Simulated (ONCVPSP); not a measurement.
Pseudopotential generation, with input and output: B

System: boron (B, Z = 5), core [He], reference valence 2s2 2p1, valence charge 3.
Method: ONCV potential, LDA (Perdew-Zunger), scalar-relativistic, made with ONCVPSP 4.0.1.

### Summary

- outcome: generated
- cutoffs needed: 18 Ha and 27 Ha (the cutoffs at which the residual kinetic energy of the hardest occupied pseudo-wave falls to 1 and 0.1 mHa per electron)
- ghost test: no bound ghost flagged; no localised positive-energy state flagged
- largest excitation error: +291 meV (all-electron minus pseudo) for 2s1 2p0, out of 4 test configurations
- rms error of d²Exc/dni dnj: 2.69 mHa without and 1.89 mHa with the model core
- range over which the phases arctan(r R′/R) at the test radius agree within 0.05 rad (a looser test near the poles than one of phase shifts): s: up to about 2.1 Ha; p: up to about 0.4 Ha; d: over the whole range computed; f: not judged, local potential alone
- hardware: 1 CPU thread, shared host
- wall time: 2.5 s

### Input
```
# ATOM AND REFERENCE CONFIGURATION
# atsym  z   nc   nv     iexc    psfile
  B 5.00    1    2        3      upf
#
#   n    l    f
    1    0    2.00
    2    0    2.00
    2    1    1.00
#
# PSEUDOPOTENTIAL AND OPTIMIZATION
# lmax
    2
#
#   l,   rc,      ep,       ncon, nbas, qcut
    0    1.60    0.00    4    6    3.90
    1    2.85    0.00    4    7    4.20
    2    2.80    0.20    4    7    3.20
#
# LOCAL POTENTIAL
# lloc, lpopt,  rc(5),   dvloc0
    0    5    1.60    0.00
#
# VANDERBILT-KLEINMAN-BYLANDER PROJECTORs
# l, nproj, debl
    0    0    2.40
    1    2    3.10
    2    2    1.70
#
# MODEL CORE CHARGE
# icmod, fcfact, rcfact
    3    4.00    1.15
#
# LOG DERIVATIVE ANALYSIS
# epsh1, epsh2, depsh
   -2.00    5.00    0.02
#
# OUTPUT GRID
# rlmax, drl
    6.00    0.01
#
# TEST CONFIGURATIONS
# ncnf
    4
# nvcnf
#   n    l    f
    2
    2    0    2.00
    2    1    0.00
#
    2
    2    0    1.00
    2    1    0.00
#
    2
    2    0    2.00
    2    1    0.50
#
    2
    2    0    1.00
    2    1    1.00
#
```

Command:
```bash
oncvpsp.x < B.dat > B.out
```

### Output (extracts)
```
ONCVPSP  (Optimized Norm-Conservinng Vanderbilt PSeudopotential)
scalar-relativistic version 4.0.1

#   n    l    f        energy (Ha)
    1    0    2.00    -6.5657911E+00
    2    0    2.00    -3.4507033E-01
    2    1    1.00    -1.3672133E-01

Reference configufation results
  iterations    21
  all-electron total energy (Ha)   -2.43506045D+01

Begin loop to  construct optimized pseudo wave functions
and semi-local pseudopoentials for all angular momenta

Calculating optimized projector #   1

 for l=   0

    Fraction of norm inside rc  0.391533
    Optimizing pswf for qcut=   3.91 a_B^-1,  ecut=   7.63 Ha
    Residual kinetic energy error=  3.59D-03 Ha

    Energy error per electron        Cutoff
         Ha          eV             Ha
         0.01000     0.27211        5.27
         0.00100     0.02721       18.08
         0.00010     0.00272       27.33
         0.00001     0.00027       33.07

   Wellstate for l =  1  n =  6
     eigenvalue =   2.9633
     asymptotic potential =   3.4633
     half-point radius =  5.3421

Calculating optimized projector #   1

 for l=   1

    Fraction of norm inside rc  0.734687
    Optimizing pswf for qcut=   4.19 a_B^-1,  ecut=   8.79 Ha
    Residual kinetic energy error=  1.55D-05 Ha

    Energy error per electron        Cutoff
         Ha          eV             Ha
         0.01000     0.27211        4.65
         0.00100     0.02721        6.38
         0.00010     0.00272        7.72
         0.00001     0.00027       10.27

Calculating optimized projector #   2

 for l=   1

    Fraction of norm inside rc  0.175081
    Optimizing pswf for qcut=   4.19 a_B^-1,  ecut=   8.79 Ha
    Residual kinetic energy error=  5.93D-03 Ha

    Energy error per electron        Cutoff
         Ha          eV             Ha
         0.01000     0.27211        8.27
         0.00100     0.02721       18.89
         0.00010     0.00272       25.26
         0.00001     0.00027       33.02

   Wellstate for l =  2  n =  3
     eigenvalue =   0.2000
     asymptotic potential =   0.7000
     half-point radius =  7.6623

   Wellstate for l =  2  n =  5
     eigenvalue =   1.9000
     asymptotic potential =   2.4000
     half-point radius =  5.0000

Calculating optimized projector #   1

 for l=   2

    Fraction of norm inside rc  0.106939
    Optimizing pswf for qcut=   3.19 a_B^-1,  ecut=   5.10 Ha
    Residual kinetic energy error=  4.01D-05 Ha

    Energy error per electron        Cutoff
         Ha          eV             Ha
         0.01000     0.27211        1.04
         0.00100     0.02721        2.61
         0.00010     0.00272        4.39
         0.00001     0.00027        9.94

Calculating optimized projector #   2

 for l=   2

    Fraction of norm inside rc  0.235069
    Optimizing pswf for qcut=   3.19 a_B^-1,  ecut=   5.10 Ha
    Residual kinetic energy error=  1.02D-02 Ha

    Energy error per electron        Cutoff
         Ha          eV             Ha
         0.01000     0.27211        5.23
         0.00100     0.02721       10.94
         0.00010     0.00272       25.06
         0.00001     0.00027       29.47

Construct Vanderbilt / Kleinmman-Bylander projectors

B matrix Hermiticity error, ll=   1
   1   2   -5.7073E-06

  Orthonormal projector coefficients -2.1931E+00 -6.4201E-01

B matrix Hermiticity error, ll=   2
   1   2   -9.5196E-06

  Orthonormal projector coefficients -1.1800E+00 -8.7012E-01

Model core correction analysis
  based on d2Exc/dn_idn_j

d2excae - all-electron derivatives

   -4.704447D-02   -4.038144D-02
   -4.038523D-02   -3.801121D-02

d2excps - pseudofunction derivatives with no core correction

   -4.928896D-02   -4.338570D-02
   -4.338919D-02   -4.041739D-02

rms 2nd derivative error    2.686861E-03

rmatch, rhocmatch    0.7525    0.8593

Teter function model core charge with specified parameters

d2excps - pseudofunction derivatives with core correction

   -4.794286D-02   -4.261006D-02
   -4.261292D-02   -3.990934D-02

rms 2nd derivative error    1.893370E-03

Pseudoatom total energy   -2.576409

Diagnostic tests using Vanderbilt-Kleinman-Bylander pseudopotentials
  1 or more projectors used as specified by nproj input data

   l    rcore       rmatch      e in        delta e   norm test  slope test

   0   1.6086685   1.6575111  -0.3450703  -0.0000019   0.9999996   1.0000208

   1   2.8567531   2.9434903  -0.1367213  -0.0000003   0.9999993   1.0000020
   1   2.8567531   2.9434903   2.9632787   0.0000275   0.9999879   0.9999879

   2   2.8059425   2.8911369   0.2000000   0.0000012   1.0000059   1.0000059
   2   2.8059425   2.8911369   1.9000000   0.0000091   1.0000600   1.0000600

 Testing for bound ghosts
   n   l    E NL Schr. Eq   E Basis Diag.   E Cutoff

   2   1       -0.136722       -0.135998     27.21

 Testing for highly-localized positive-energy ghosts
       l    <radius>/rc     E Basis Diag.   E Cutoff

Test configuration 0

   n   l     f        eae           eps        diff
   1   0  2.0000   -6.56579115
   2   0  2.0000   -0.34507033   -0.34507225   -1.92D-06
   2   1  1.0000   -0.13672133   -0.13672163   -3.07D-07

    Total energies and differences
      AE_ref= -2.43506045D+01  AE_tst= -2.43506045D+01  dif=  0.00D+00
      PS_ref= -2.57640901D+00  PS_tst= -2.57640901D+00  dif= -8.88D-16
      PSP excitation error=  8.88D-16

Test configuration 1

   n   l     f        eae           eps        diff
   1   0  2.0000   -7.04556414
   2   0  2.0000   -0.71357169   -0.70828152    5.29D-03

    Total energies and differences
      AE_ref= -2.43506045D+01  AE_tst= -2.40446088D+01  dif=  3.06D-01
      PS_ref= -2.57640901D+00  PS_tst= -2.27367342D+00  dif=  3.03D-01
      PSP excitation error=  3.26D-03

Test configuration 2

   n   l     f        eae           eps        diff
   1   0  2.0000   -7.68505884
   2   0  1.0000   -1.15174381   -1.14180890    9.93D-03

    Total energies and differences
      AE_ref= -2.43506045D+01  AE_tst= -2.31146778D+01  dif=  1.24D+00
      PS_ref= -2.57640901D+00  PS_tst= -1.35113967D+00  dif=  1.23D+00
      PSP excitation error=  1.07D-02

Test configuration 3

   n   l     f        eae           eps        diff
   1   0  2.0000   -6.78096745
   2   0  2.0000   -0.51665396   -0.51550076    1.15D-03
   2   1  0.5000   -0.30117745   -0.29869834    2.48D-03

    Total energies and differences
      AE_ref= -2.43506045D+01  AE_tst= -2.42424553D+01  dif=  1.08D-01
      PS_ref= -2.57640901D+00  PS_tst= -2.46872923D+00  dif=  1.08D-01
      PSP excitation error=  4.69D-04

Test configuration 4

   n   l     f        eae           eps        diff
   1   0  2.0000   -7.05499680
   2   0  1.0000   -0.71650447   -0.71946514   -2.96D-03
   2   1  1.0000   -0.49758661   -0.49579629    1.79D-03

    Total energies and differences
      AE_ref= -2.43506045D+01  AE_tst= -2.38257060D+01  dif=  5.25D-01
      PS_ref= -2.57640901D+00  PS_tst= -2.05019698D+00  dif=  5.26D-01
      PSP excitation error= -1.31D-03
```

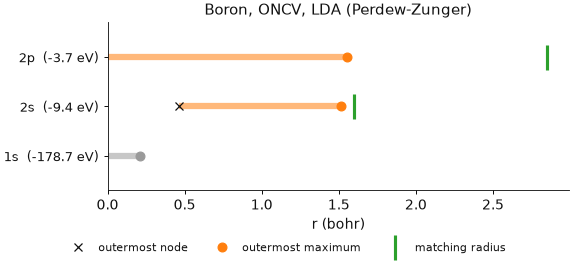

**Figure 1.** Outer shells of the all-electron reference atom: each bar runs from the outermost node (or the nucleus) to the outermost maximum of u(r); the tick is the radius chosen for the pseudo-wave. Shells without a tick have no pseudo-wave of their own. Levels, nodes and maxima are from ld1.x, scalar-relativistic.

- Radii against the shells: 2s: 1.60 bohr, outside the maximum; 2p: 2.85 bohr, outside the maximum.

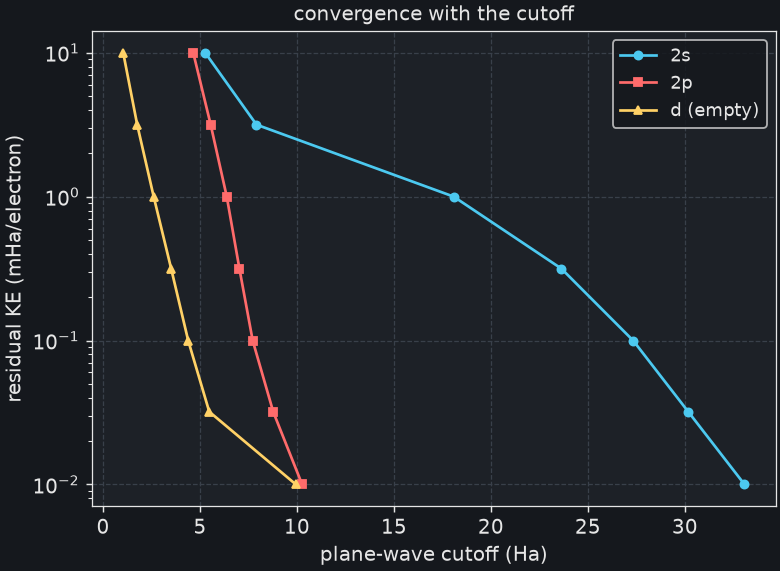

**Figure 2.** Residual kinetic energy of the pseudo-waves (the first of each channel, and further valence shells) beyond the plane-wave cutoff, as the generator prints it.

- Cutoffs for 1 mHa per electron: 2s: 18 Ha; 2p: 6.4 Ha; d (empty): 2.6 Ha.
- Hardest wave at 1 mHa per electron: 2s, with rc = 1.60 bohr and qcut = 3.9 1/bohr. The optimisation minimises, but can't always remove, the kinetic energy above qcut²/2 = 7.6 Ha, and a larger rc would as a rule soften the wave at some cost in transferability.
- Cutoffs for the occupied states: 18 Ha for 1 mHa and 27 Ha for 0.1 mHa per electron. The first is set by 2s.

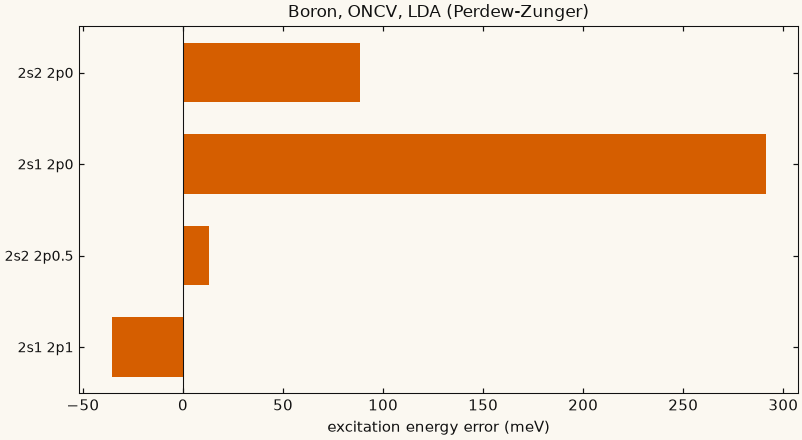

**Figure 3.** Errors, all-electron minus pseudo, of the energies of valence configurations relative to the unpolarised reference 2s2 2p1.

- Worst configuration: 2s1 2p0 (charge +2): the error is +291 meV on an all-electron energy of +33.63 eV relative to the reference, or 0.87 %.
- Errors in meV: 2s2 2p0: +89; 2s1 2p0: +291; 2s2 2p0.5: +13; 2s1 2p1: -36.
- Configurations within 10 meV and within 50 meV: 0 and 2 of 4.

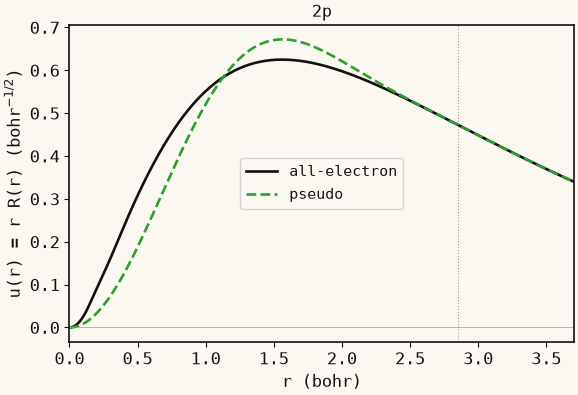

**Figure 4.** Partial waves u(r) = r R(r), all-electron (solid) and pseudo (dashed). Dotted lines mark the matching radii. Pseudo-waves: 2p has no node.
